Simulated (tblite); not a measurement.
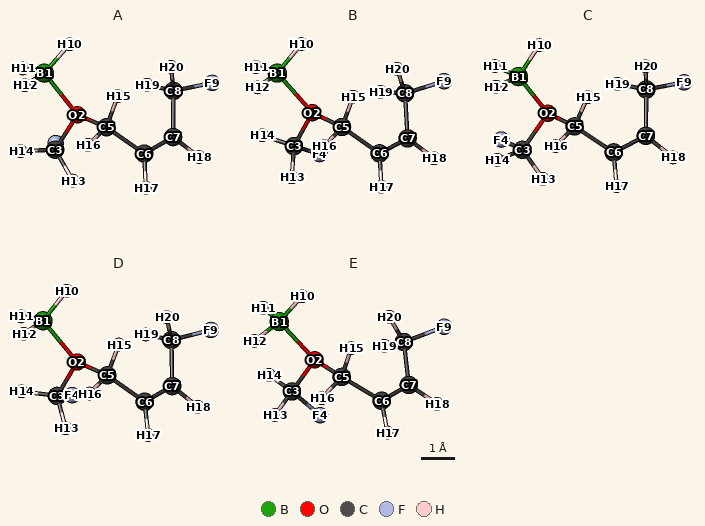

5 geometries from one relaxation of C$_{5}$H$_{11}$BF$_{2}$O, in shuffled order. Style: ball-and-stick. Shown at a tilt.

Computed with GFN2-xTB geometry optimisation, gas phase in tblite. 

> Put them in the order of the run, from the start to the converged end.

C, A, D, B, E. They are steps 0, 38, 51, 61, 128, at +67.1 kJ/mol, +17.4 kJ/mol, +12.9 kJ/mol, +6.28 kJ/mol relative to the last. The largest move after the best rigid fit is that of F4, 1.87 Å. By element the largest moves are F 1.87 Å, H 1.83 Å, C 0.37 Å, B 0.36 Å, O 0.19 Å. Some distances before and after: B1–O2 1.491 → 1.689 Å, O2–C3 1.424 → 1.384 Å, C3–F4 1.400 → 1.366 Å, C6–C7 1.350 → 1.324 Å. Among the angles between lasting bonds that change: O2–B1–H10 110.8° → 103.5°, H10–B1–H11 106.8° → 114.1°, O2–C5–H15 111.5° → 104.5°. Among other motions, groups turn about O2–C3 by about 100°, C7–C8 by about 25°. Over 128 geometry steps the energy falls by 67.1 kJ/mol. Cost: 2.4 s on 1 thread of Intel(R) Xeon(R) Processor @ 2.50GHz, with other jobs on the host.
